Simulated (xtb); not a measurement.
# GFN0-xTB run of CH3B2BrF (SMILES FB[CH]BBr)

What is the vertical doublet–quartet gap of CH3B2BrF at GFN0-xTB? 

The calculation is run with xtb 6.7.1.

16 further runs of the same task are left out: 16 set aside as unsound or not needed.

**1. The system as given**

The species is CH3B2BrF (8 atoms), meant as a doublet with charge 0. SMILES: `FB[CH]BBr`. The shape is that of a GFN2-xTB optimisation. This is one conformer, not always the lowest.

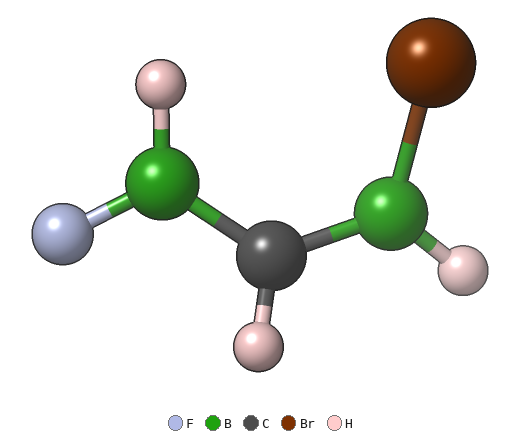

Viewed from a chosen angle; fluorine light blue, boron green, carbon dark grey, bromine brown, hydrogen pink.

**2. Energy and gradient at GFN0-xTB**

.CHRG

```
0
```

.UHF

```
1
```

coord

```
$coord
      1.754667398499      0.136986246774      4.421146549391  f
      0.665788308228      0.896901813270      2.304842262422  b
      0.674216486744     -0.873884949072     -0.003533787853  c
     -0.986701598712     -0.677202254021     -2.304407625414  b
     -2.353653888221      2.460933640316     -3.293528073565  br
     -0.203939243370      2.939714651252      2.311380714814  h
      1.979563704590     -2.452222002882      0.110643464597  h
     -1.529941167758     -2.431227145637     -3.546524607130  h
$end
```

The run is started by

```console
$ xtb coord --grad --json --gfn 0 | tee xtb.out
```

What it wrote:

```text
* xtb version 6.7.1
[...]
          :  # basis functions                  32          :
[...]
          :  # electrons                        27          :
[...]
 Zeroth order Hamiltonian       ...        0 min,  0.000 sec ( 16.874%)
[...]
         ::                     SUMMARY                     ::
         :::::::::::::::::::::::::::::::::::::::::::::::::::::
         :: total energy             -13.975336017327 Eh    ::
         :: gradient norm              0.049749845602 Eh/a0 ::
         :: HOMO-LUMO gap              4.164898793934 eV    ::
         ::.................................................::
         :: H0 energy                -14.023406586388 Eh    ::
         :: repulsion energy           0.127337967219 Eh    ::
         :: electrostat energy        -0.042797067560 Eh    ::
         :: -> Gsolv                   0.000000000000 Eh    ::
         ::    -> Gsasa                0.000000000000 Eh    ::
         ::    -> Gshift               0.000000000000 Eh    ::
         :: dispersion energy         -0.001841423800 Eh    ::
         :: short-range corr.         -0.034628906798 Eh    ::
         :: add. restraining           0.000000000000 Eh    ::
         :: total charge               0.000000000000 e     ::
         :::::::::::::::::::::::::::::::::::::::::::::::::::::
[...]
        14        1.0000           -0.3973235             -10.8117 (HOMO)
        15                         -0.2442663              -6.6468 (LUMO)
[...]
     #   Z          covCN         q      C6AA      α(0)
     1   9          0.722    -0.197    11.264     3.867
     2   5          2.562     0.059    35.928     9.937
     3   6          2.765    -0.078    31.590     9.175
     4   5          2.692     0.009    36.488     9.877
     5  35          0.881    -0.213   186.408    22.028
     6   1          0.937     0.147     1.414     1.859
     7   1          0.925     0.145     1.425     1.867
     8   1          0.938     0.129     1.543     1.942
[...]
     #   Z sym  total        # sym  WBO       # sym  WBO       # sym  WBO
 ---------------------------------------------------------------------------
     1   9      1.076 --     2      0.986
     2   5      2.985 --     3      1.059     1      0.986     6      0.886
     3   6      3.346 --     4      1.100     2      1.059     7      0.978
                             5      0.150
     4   5      3.019 --     3      1.100     5      1.001     8      0.873
     5  35      1.208 --     4      1.001     3      0.150
     6   1      0.913 --     2      0.886
     7   1      0.997 --     3      0.978
     8   1      0.904 --     4      0.873
 ---------------------------------------------------------------------------
[...]
          | TOTAL ENERGY              -13.975336017327 Eh   |
          | GRADIENT NORM               0.049749845602 Eh/α |
          | HOMO-LUMO GAP               4.164898793934 eV   |
           -------------------------------------------------
[...]
```

Standard error:

```text
normal termination of xtb
```

It took 0.031 s on 1 thread of Arm Neoverse N1, shared host.

**3. The quartet**

in.coord

```
$coord angs
     0.9285300     0.0724900     2.3395700  F
     0.3523200     0.4746200     1.2196700  B
     0.3567800    -0.4624400    -0.0018700  C
    -0.5221400    -0.3583600    -1.2194400  B
    -1.2455000     1.3022700    -1.7428600  Br
    -0.1079200     1.5556300     1.2231300  H
     1.0475400    -1.2976600     0.0585500  H
    -0.8096100    -1.2865500    -1.8767400  H
$end
```

The run is started by

```console
$ xtb in.coord --chrg 0 --uhf 3 --gfn 0 --grad > xtb.out
```

What it wrote:

```text
* xtb version 6.7.1
[...]
          :  # basis functions                  32          :
[...]
          :  # electrons                        27          :
[...]
 Zeroth order Hamiltonian       ...        0 min,  0.000 sec ( 16.487%)
[...]
         ::                     SUMMARY                     ::
         :::::::::::::::::::::::::::::::::::::::::::::::::::::
         :: total energy             -13.803250337988 Eh    ::
         :: gradient norm              0.077363139779 Eh/a0 ::
         :: HOMO-LUMO gap              1.493264360950 eV    ::
         ::.................................................::
         :: H0 energy                -13.851320907053 Eh    ::
         :: repulsion energy           0.127337967222 Eh    ::
         :: electrostat energy        -0.042797067560 Eh    ::
         :: -> Gsolv                   0.000000000000 Eh    ::
         ::    -> Gsasa                0.000000000000 Eh    ::
         ::    -> Gshift               0.000000000000 Eh    ::
         :: dispersion energy         -0.001841423800 Eh    ::
         :: short-range corr.         -0.034628906798 Eh    ::
         :: add. restraining           0.000000000000 Eh    ::
         :: total charge               0.000000000000 e     ::
         :::::::::::::::::::::::::::::::::::::::::::::::::::::
[...]
        15        1.0000           -0.2442663              -6.6468 (HOMO)
        16                         -0.1893898              -5.1536 (LUMO)
[...]
     #   Z          covCN         q      C6AA      α(0)
     1   9          0.722    -0.197    11.264     3.867
     2   5          2.562     0.059    35.928     9.937
     3   6          2.765    -0.078    31.590     9.175
     4   5          2.692     0.009    36.488     9.877
     5  35          0.881    -0.213   186.408    22.028
     6   1          0.937     0.147     1.414     1.859
     7   1          0.925     0.145     1.425     1.867
     8   1          0.938     0.129     1.543     1.942
[...]
     #   Z sym  total        # sym  WBO       # sym  WBO       # sym  WBO
 ---------------------------------------------------------------------------
     1   9      1.130 --     2      0.937
     2   5      3.214 --     3      1.075     1      0.937     6      0.879
                             4      0.235
     3   6      3.360 --     2      1.075     4      1.002     7      0.978
                             5      0.239
     4   5      3.189 --     5      1.083     3      1.002     8      0.847
                             2      0.235
     5  35      1.580 --     4      1.083     3      0.239
     6   1      0.914 --     2      0.879
     7   1      0.998 --     3      0.978
     8   1      0.920 --     4      0.847
 ---------------------------------------------------------------------------
[...]
          | TOTAL ENERGY              -13.803250337988 Eh   |
          | GRADIENT NORM               0.077363139779 Eh/α |
          | HOMO-LUMO GAP               1.493264360950 eV   |
           -------------------------------------------------
[...]
```

Standard error:

```text
normal termination of xtb
```

Run time: 0.032 s. Hardware: 1 thread of Arm Neoverse N1, shared host.

**4. Summary of results**

At GFN0-xTB:

| quantity | value |
| --- | --- |
| doublet: total energy | -13.97534 Eh |
| doublet: dipole moment | 1.26 D |
| doublet: HOMO energy (partly filled) | -10.81 eV |
| doublet: LUMO energy | -6.65 eV |
| doublet: dispersion energy | -4.83 kJ/mol |
| doublet: largest force on an atom | 1.857 eV/Å |
| doublet: mean polarisability (D4 model) | 60.6 bohr³ |
| quartet: total energy | -13.80325 Eh |
| quartet: dipole moment | 6.89 D |
| quartet: HOMO energy (partly filled) | -6.65 eV |
| quartet: LUMO energy | -5.15 eV |
| quartet: dispersion energy | -4.83 kJ/mol |
| quartet: largest force on an atom | 2.600 eV/Å |
| quartet: mean polarisability (D4 model) | 60.6 bohr³ |
| vertical energy of the quartet above the doublet | 4.683 eV |

What this shows: The method runs without spin polarisation, so open shells lack the exchange term that lowers high spin: such gaps come out too high and can have the wrong sign. The largest force (doublet) is 1.86 eV/Å: the shape isn't a stationary point for this species at this level. At this shape the quartet lies 4.68 eV (452 kJ/mol) above the doublet.
